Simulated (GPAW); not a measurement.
# CN in line between two Au chains: one junction, four ways to compute it

The conductance of CN in line between two Au chains at zero bias, for electrons of each energy, on one geometry (GPAW), by PBE and DZP basis; PBE and SZP basis; PBE and SZ basis; revPBE and DZP basis. SZ, SZP and DZP are atomic-orbital bases of growing size. The atoms stand where they were built, without relaxation. Spin–orbit coupling is left out. Both spins are treated alike.

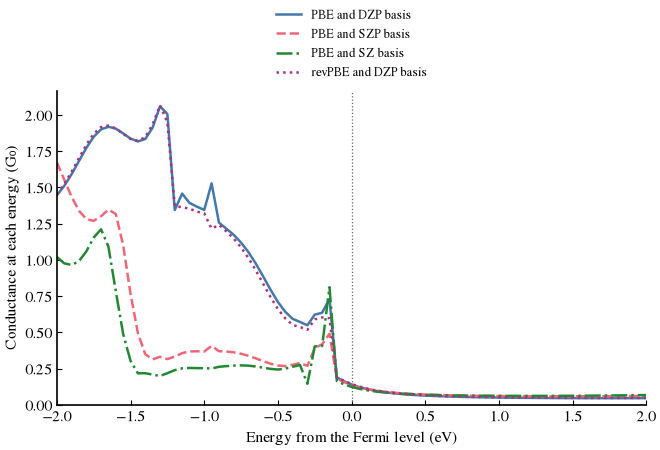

| run | conductance at the Fermi level (G₀ = 2e²/h) |
| --- | --- |
| PBE and DZP basis | 0.141 |
| PBE and SZP basis | 0.137 |
| PBE and SZ basis | 0.124 |
| revPBE and DZP basis | 0.144 |

At the Fermi level the conductances lie within 17 % of each other. The largest difference from the first one anywhere in the window is 1.9 G₀. Peaks and dips narrower than the step between energies can be missed or misdrawn.

Measured cost of this study's runs, whether or not they are used above (GPAW, transmission, Au10CN, 12 atoms, k-mesh 1×1×3, transverse mesh 1×1), all on 1 thread of Arm Neoverse V2, shared host:

| level | basis | wall time |
| --- | --- | --- |
| PBE, LCAO | dzp | 43 s |
| PBE, LCAO | szp(dzp) | 39 s |
| PBE, LCAO | sz(dzp) | 35 s |
| revPBE, LCAO | dzp | 46 s |
